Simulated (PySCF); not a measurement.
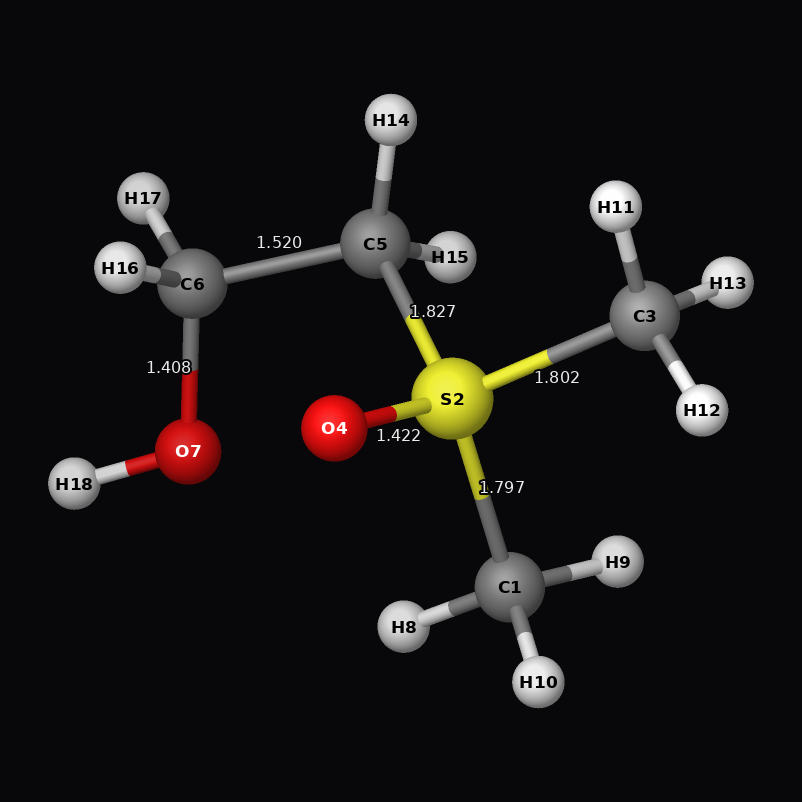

The numbers beside the sticks are distances in Å. Sticks don't show bond order. The species has charge +1 and is a spin singlet. The geometry was computed by an optimisation with GFN2-xTB. No frequency run is at hand to confirm it as a minimum.

> Assign a bond order to each marked bond.

C1–S2 single; S2–C3 single; S2–O4 double; S2–C5 single; C5–C6 single; C6–O7 single. This is one Lewis structure.

> Write the SMILES.

C[S+](C)(=O)CCO

The TDDFT CAM-B3LYP/def2-SVPD run behind this (18 atoms in its input) took 67 s (wall time) on one thread (processor not recorded).
